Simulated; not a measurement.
# Run report: CH$_{8}$ClNSi, geometry relaxation (part 1 of 2)

System: CH$_{8}$ClNSi.
Method: RKS PBE/def2-SVP.

The input holds or restrains some coordinates. It belongs to a series of runs on one base structure; here: pulled along the bonds that form and break, towards end B. Figures and captions count atoms from 1; the log counts them from 0 in places.

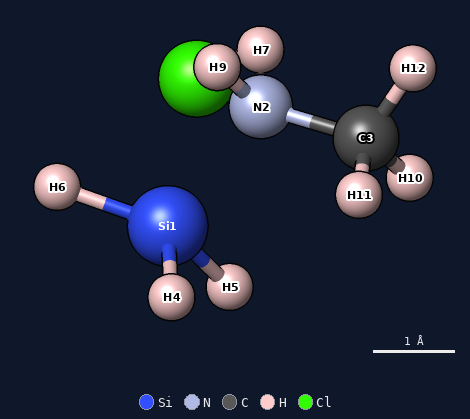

The starting structure (ball-and-stick view, seen at a tilt; atoms are numbered from 1 in the order of the input).

## Summary

```tsv
quantity	value
outcome	converged under the restraints of the input
total energy	−23037.1712 eV
mean-field energy	−23037.1712 eV
largest force (length of the vector) at the end, held atoms and coordinates included	0.307 eV/Å
hardware	2 threads of Arm Neoverse N1, 24 GiB of memory available, shared host
wall time	53 s (CPU time 1.7 min)
peak memory	0.15 GiB
```

## The input
```yaml
crystal:
  periodic: [false, false, false]
  atoms:
    - { symbol: Si, position_ang: [-0.8119, 1.0386, 0.812] }
    - { symbol: "N", position_ang: [0.0986, -0.7169, 0.0445] }
    - { symbol: C, position_ang: [0.4849, -0.7098, -1.3451] }
    - { symbol: H, position_ang: [-1.9023, 0.9485, -0.194] }
    - { symbol: H, position_ang: [-0.1208, 2.2548, 0.4173] }
    - { symbol: H, position_ang: [-1.4629, 0.6565, 2.0532] }
    - { symbol: H, position_ang: [1.0929, -0.5344, 0.9133] }
    - { symbol: Cl, position_ang: [1.2752, 0.7108, 2.1358] }
    - { symbol: H, position_ang: [-0.4149, -1.5517, 0.2977] }
    - { symbol: H, position_ang: [1.0599, 0.1916, -1.5466] }
    - { symbol: H, position_ang: [-0.3966, -0.7081, -1.9916] }
    - { symbol: H, position_ang: [1.0978, -1.5798, -1.5966] }
basis:
  gaussian: { orbitals: def2-SVP }
hamiltonian:
  xc: pbe
relax:
  f_tol: 0.15
  max_steps: 25
  restrain:
    - { distance: [0, 7], at: 2.13, k: 30.0 }
    - { distance: [6, 1], at: 1.02, k: 30.0 }
    - { distance: [0, 1], at: 3.12, k: 30.0 }
    - { distance: [6, 7], at: 2.63, k: 30.0 }
output:
  orbitals: {}
```

Launched with:
```bash
dft run input.yaml --threads 2 --pin off --max-ram 3072MiB --backend cpu --events-out ev --progress --plain --runs-dir out
```

## Output
```
The last accepted step is kept in [file] (removed where the run ends without a failure and the disk answers)
Engine: dft, aarch64-unknown-linux-gnu
Functional definition: PBE
  parameter kappa = 0.804
  parameter beta = 0.06672455060314922
  exchange = pbe_x(kappa = kappa, mu = beta*pi^2/3)
  correlation = pbe_c(beta = beta)
1185 factors; their error is unknown
mean field evaluation 1: about -23028.9085 eV, gradient 5.5e1 eV
mean field evaluation 2: about -23008.3311 eV, gradient 1.0e2 eV
mean field evaluation 4: about -23035.9362 eV, gradient 6.2e0 eV
mean field evaluation 8: about -23035.9522 eV, gradient 2.8e-1 eV
mean field evaluation 16: about -23035.9523 eV, gradient 2.4e-5 eV
mean field -23035.95231904 eV, -846.5556333954 hartree, gradient 2.4e-5 eV, S^2 0.000000; 0 other end points of the search recorded, 0 dependent functions left out
the calculation of the forces begins
reference -23035.95235457 eV, -846.5556347013 hartree; 26, 26 occupied and 78, 78 virtual orbitals, 1185 factors
relax step   1: F+E_penalty+E_count = -23035.95231904 eV  Δ(F+E_penalty+E_count) = +0.000e0 eV  max|allowed force component| = 2.479e0 eV/Å  E_restraint = 29.90647516 eV  max|allowed force component, restraints' pulls added| = 2.576e1 eV/Å  Δτ_max = 0.0000 Å  (27 SCF iters, accepted)
  distance Si 0 - Cl 7 = 2.4932 Å
  distance H 6 - N 1 = 1.3329 Å
  distance Si 0 - N 1 = 2.1213 Å
  distance H 6 - Cl 7 = 1.7545 Å
these checks for a lower state are left out or cut short: starts, cluster_reference, orbital_swaps, neighbouring_geometries, increment
1185 factors; their error is unknown
mean field -23035.70596902 eV, -846.5465801993 hartree, gradient 2.4e-5 eV, S^2 0.000000; 0 other end points of the search recorded, 0 dependent functions left out
[... from here on the field's lines of each further geometry are left out, up to the last ...]
relax step   2: F+E_penalty+E_count = -23035.70596902 eV  Δ(F+E_penalty+E_count) = +2.464e-1 eV  max|allowed force component| = 3.295e0 eV/Å  E_restraint = 13.32313481 eV  max|allowed force component, restraints' pulls added| = 1.526e1 eV/Å  Δτ_max = 0.1949 Å  (35 SCF iters, accepted)
relax step   3: F+E_penalty+E_count = -23035.09652229 eV  Δ(F+E_penalty+E_count) = +6.094e-1 eV  max|allowed force component| = 2.991e0 eV/Å  E_restraint = 3.48009153 eV  max|allowed force component, restraints' pulls added| = 7.880e0 eV/Å  Δτ_max = 0.1947 Å  (35 SCF iters, accepted)
relax step   4: F+E_penalty+E_count = -23035.32063210 eV  Δ(F+E_penalty+E_count) = -2.241e-1 eV  max|allowed force component| = 2.021e0 eV/Å  E_restraint = 0.13569815 eV  max|allowed force component, restraints' pulls added| = 1.404e0 eV/Å  Δτ_max = 0.1925 Å  (34 SCF iters, accepted)
relax step   5: F+E_penalty+E_count = -23035.91412390 eV  Δ(F+E_penalty+E_count) = -5.935e-1 eV  max|allowed force component| = 1.636e0 eV/Å  E_restraint = 0.06113644 eV  max|allowed force component, restraints' pulls added| = 9.342e-1 eV/Å  Δτ_max = 0.2000 Å  (28 SCF iters, accepted)
relax step   6: F+E_penalty+E_count = -23036.37791023 eV  Δ(F+E_penalty+E_count) = -4.638e-1 eV  max|allowed force component| = 8.234e-1 eV/Å  E_restraint = 0.01640837 eV  max|allowed force component, restraints' pulls added| = 6.698e-1 eV/Å  Δτ_max = 0.1950 Å  (27 SCF iters, accepted)
relax step   7: F+E_penalty+E_count = -23036.68634590 eV  Δ(F+E_penalty+E_count) = -3.084e-1 eV  max|allowed force component| = 7.539e-1 eV/Å  E_restraint = 0.00413990 eV  max|allowed force component, restraints' pulls added| = 7.539e-1 eV/Å  Δτ_max = 0.1951 Å  (27 SCF iters, accepted)
relax step   8: F+E_penalty+E_count = -23036.86530765 eV  Δ(F+E_penalty+E_count) = -1.790e-1 eV  max|allowed force component| = 3.356e-1 eV/Å  E_restraint = 0.00099105 eV  max|allowed force component, restraints' pulls added| = 3.339e-1 eV/Å  Δτ_max = 0.1999 Å  (28 SCF iters, accepted)
relax step   9: F+E_penalty+E_count = -23036.93695225 eV  Δ(F+E_penalty+E_count) = -7.164e-2 eV  max|allowed force component| = 3.054e-1 eV/Å  E_restraint = 0.00340155 eV  max|allowed force component, restraints' pulls added| = 1.483e-1 eV/Å  Δτ_max = 0.2000 Å  (27 SCF iters, accepted)
relax step  10: F+E_penalty+E_count = -23037.00742665 eV  Δ(F+E_penalty+E_count) = -7.047e-2 eV  max|allowed force component| = 3.659e-1 eV/Å  E_restraint = 0.00671648 eV  max|allowed force component, restraints' pulls added| = 3.078e-1 eV/Å  Δτ_max = 0.1963 Å  (27 SCF iters, accepted)
relax step  11: F+E_penalty+E_count = -23037.06541226 eV  Δ(F+E_penalty+E_count) = -5.799e-2 eV  max|allowed force component| = 3.915e-1 eV/Å  E_restraint = 0.00428449 eV  max|allowed force component, restraints' pulls added| = 3.915e-1 eV/Å  Δτ_max = 0.1902 Å  (27 SCF iters, accepted)
relax step  12: F+E_penalty+E_count = -23037.13012834 eV  Δ(F+E_penalty+E_count) = -6.472e-2 eV  max|allowed force component| = 2.637e-1 eV/Å  E_restraint = 0.00174948 eV  max|allowed force component, restraints' pulls added| = 1.937e-1 eV/Å  Δτ_max = 0.2000 Å  (27 SCF iters, accepted)
relax step  13: F+E_penalty+E_count = -23037.16483135 eV  Δ(F+E_penalty+E_count) = -3.470e-2 eV  max|allowed force component| = 2.512e-1 eV/Å  E_restraint = 0.00190125 eV  max|allowed force component, restraints' pulls added| = 1.036e-1 eV/Å  Δτ_max = 0.1996 Å  (26 SCF iters, accepted)
relax step  14: F+E_penalty+E_count = -23037.16601374 eV  Δ(F+E_penalty+E_count) = -1.182e-3 eV  max|allowed force component| = 3.443e-1 eV/Å  E_restraint = 0.00207080 eV  max|allowed force component, restraints' pulls added| = 2.491e-1 eV/Å  Δτ_max = 0.1587 Å  (27 SCF iters, accepted)
the calculation of the forces begins
reference -23037.17116320 eV, -846.6004250921 hartree; 26, 26 occupied and 78, 78 virtual orbitals, 1185 factors
relax step  15: F+E_penalty+E_count = -23037.17112579 eV  Δ(F+E_penalty+E_count) = -5.112e-3 eV  max|allowed force component| = 2.573e-1 eV/Å  E_restraint = 0.00171788 eV  max|allowed force component, restraints' pulls added| = 1.242e-1 eV/Å  Δτ_max = 0.0729 Å  (28 SCF iters, accepted)
  distance Si 0 - Cl 7 = 2.1216 Å
  distance H 6 - N 1 = 1.0252 Å
  distance Si 0 - N 1 = 3.1159 Å
  distance H 6 - Cl 7 = 2.6307 Å
1185 factors; their error is unknown
mean field evaluation 128: about -23037.2465 eV, gradient 1.5e-1 eV
```

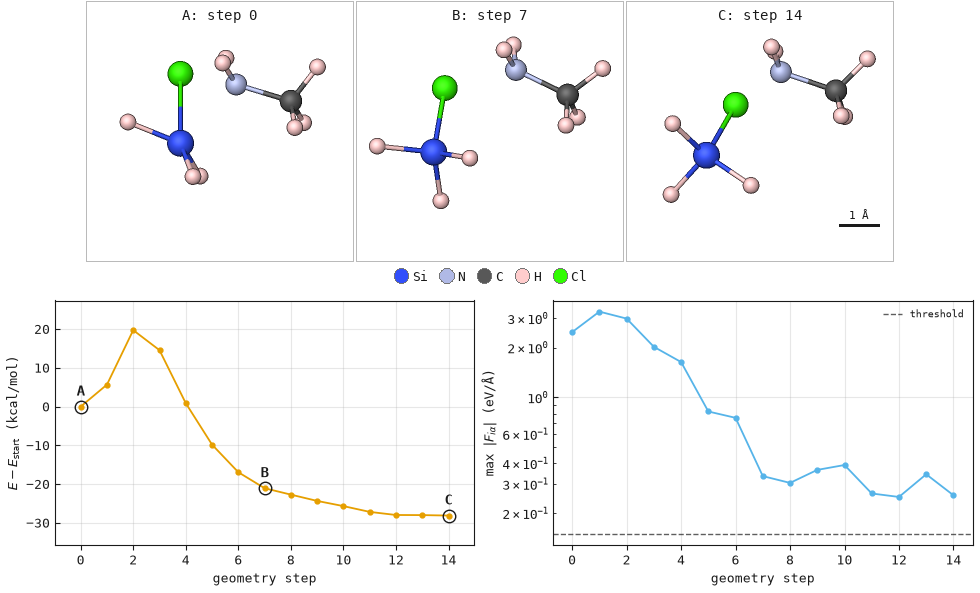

Frames of the restrained relaxation (ball-and-stick view, seen at a tilt) above the curves, on which the letters mark them (the first geometry is step 0 here and step 1 in the log).

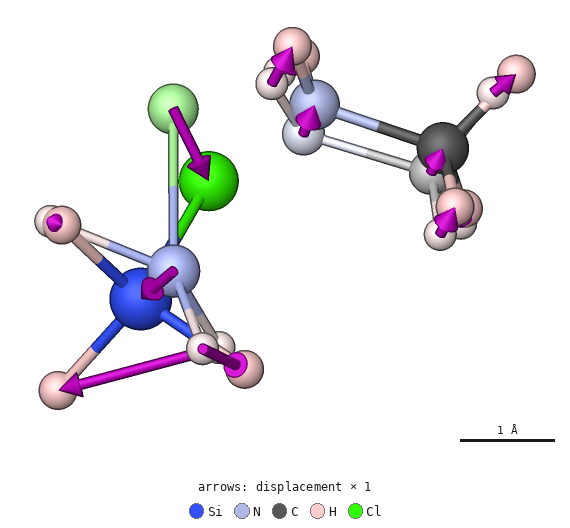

Start (faint) and end (solid) with the displacements as pink arrows, at true length (ball-and-stick view, seen at a tilt). The two geometries are laid on each other by the best rigid fit. The energy falls by 28.1 kcal/mol in 14 geometry steps. Largest force component: 2.5 eV/Å at the start, 0.26 eV/Å at the end. The largest move after the best rigid fit is that of H5, 1.79 Å. By element the largest moves are H 1.79 Å, Cl 0.90 Å, Si 0.68 Å, N 0.42 Å, C 0.34 Å. Among the contacts that change: Si1–Cl8 2.493 → 2.122 Å, N2–H7 1.333 → 1.025 Å, Si1–H5 1.453 → 1.510 Å, Si1–H6 1.453 → 1.501 Å. New bonds form: N2–H7 (1.33 → 1.03 Å). Among the angles that change: H4–Si1–Cl8 164.9° → 111.3°, H6–Si1–Cl8 83.5° → 109.8°, H5–Si1–H6 131.7° → 108.4°. (Atoms are counted from 1 in the order of the input.)

```
mean field -23037.17112579 eV, -846.6004237174 hartree, gradient 2.2e-5 eV, S^2 0.000000; 1 other end points of the search recorded, 0 dependent functions left out
the calculation of the forces begins
reference -23037.17116320 eV, -846.6004250921 hartree; 26, 26 occupied and 78, 78 virtual orbitals, 1185 factors
Total energy: -23037.17116320 eV, -846.6004250921 hartree
Atom 0 at    -0.732617     1.646730     1.131862 Å, force     0.228615    -0.153314     0.135034 eV/Å
Atom 1 at     0.062817    -1.140214    -0.012246 Å, force    -0.130186     0.101564    -0.062841 eV/Å
Atom 2 at     0.528287    -1.060241    -1.391890 Å, force     0.012456    -0.049549    -0.034939 eV/Å
Atom 3 at    -0.948105     1.687850    -0.352313 Å, force     0.033383    -0.014590     0.066541 eV/Å
Atom 4 at    -1.053187     3.005924     1.706797 Å, force     0.007381    -0.062706    -0.054309 eV/Å
Atom 5 at    -1.568506     0.622311     1.842739 Å, force     0.022482     0.072174    -0.063609 eV/Å
Atom 6 at     0.846335    -1.045483     0.642077 Å, force     0.083038    -0.039052     0.044607 eV/Å
Atom 7 at     1.314875     1.356919     1.606288 Å, force    -0.257257     0.099355    -0.086394 eV/Å
Atom 8 at    -0.388866    -2.042484     0.181074 Å, force     0.004183     0.012734    -0.014195 eV/Å
Atom 9 at     1.036680    -0.085231    -1.545807 Å, force     0.000002    -0.026441    -0.005903 eV/Å
Atom 10 at    -0.337807    -1.083228    -2.089584 Å, force     0.051025    -0.005449     0.048225 eV/Å
Atom 11 at     1.239993    -1.862752    -1.719097 Å, force    -0.055123     0.065274     0.027784 eV/Å
Dipole moment:    -0.126448    -0.332989    -0.164152 e Å
```

## Trajectory as extended XYZ (Å, eV, eV/Å), 15 frames, from step=1 to step=15
```
12
Properties=species:S:1:pos:R:3:forces:R:3 step=1 energy=-23035.95232
Si   -0.8119    1.0386    0.8120    0.9198  -2.1387  -0.9280
N     0.0986   -0.7169    0.0445    1.7511   2.0039   2.4794
C     0.4849   -0.7098   -1.3451   -0.2096  -0.0833  -0.0581
H    -1.9023    0.9485   -0.1940   -0.5746  -0.0201  -0.4889
H    -0.1208    2.2548    0.4173    0.2240   0.8201  -0.1081
H    -1.4629    0.6565    2.0532   -0.4778   0.1024   0.7572
H     1.0929   -0.5344    0.9133   -2.0904   0.0391  -1.3396
Cl    1.2752    0.7108    2.1358    0.6452  -0.2615   0.2497
H    -0.4149   -1.5517    0.2977   -0.4941  -0.5891   0.2393
H     1.0599    0.1916   -1.5466    0.4023   0.5204  -0.2048
H    -0.3966   -0.7081   -1.9916   -0.4145   0.0346  -0.4421
H     1.0978   -1.5798   -1.5966    0.3186  -0.4277  -0.1561
12
Properties=species:S:1:pos:R:3:forces:R:3 step=2 energy=-23035.70597
Si   -0.8185    1.1605    0.9121    0.8871  -2.8178  -1.3246
N     0.2054   -0.8425    0.0211    0.7516   3.0939   3.2954
C     0.4921   -0.7195   -1.3623    0.5227  -0.4732  -0.3537
H    -1.8967    0.9515   -0.1866    0.2391  -0.0263   0.1579
H    -0.1117    2.2809    0.4157    0.4516   1.7547  -0.3525
H    -1.4736    0.6592    2.0751   -0.9294   0.0842   1.3138
H     1.0490   -0.6620    0.7727   -1.8867  -0.4968  -1.6549
Cl    1.2111    0.8479    2.2052   -0.0187  -0.1007  -0.1084
H    -0.4225   -1.5770    0.2965   -0.3794  -0.9033   0.2151
H     1.0638    0.1950   -1.5477    0.2614   0.3362  -0.1231
H    -0.4022   -0.7079   -1.9947   -0.4159   0.0100  -0.1221
H     1.1038   -1.5859   -1.6073    0.5167  -0.4609  -0.9429
12
Properties=species:S:1:pos:R:3:forces:R:3 step=3 energy=-23035.09652
Si   -0.8215    1.2936    1.0292    0.5059  -2.9910  -1.6947
N     0.2998   -0.9737   -0.0084   -2.6095   1.8614   1.2830
C     0.5072   -0.7351   -1.3784    0.6417  -0.5688  -0.5949
H    -1.8769    0.9519   -0.1706    0.8271   0.1224   0.7667
H    -0.1016    2.3272    0.4083    0.4302   2.1922  -0.5158
H    -1.4973    0.6633    2.1085   -1.1991   0.1445   1.5009
H     1.0311   -0.8053    0.6420    1.1182   0.0938   0.9645
Cl    1.1139    0.9836    2.2472   -0.1509  -0.0957  -0.1740
H    -0.4310   -1.6000    0.2997   -0.1019  -0.5017   0.0397
H     1.0670    0.1977   -1.5475    0.1489   0.1652  -0.0500
H    -0.4077   -0.7081   -1.9905   -0.2590  -0.0268   0.0873
H     1.1169   -1.5950   -1.6395    0.6482  -0.3955  -1.6127
```
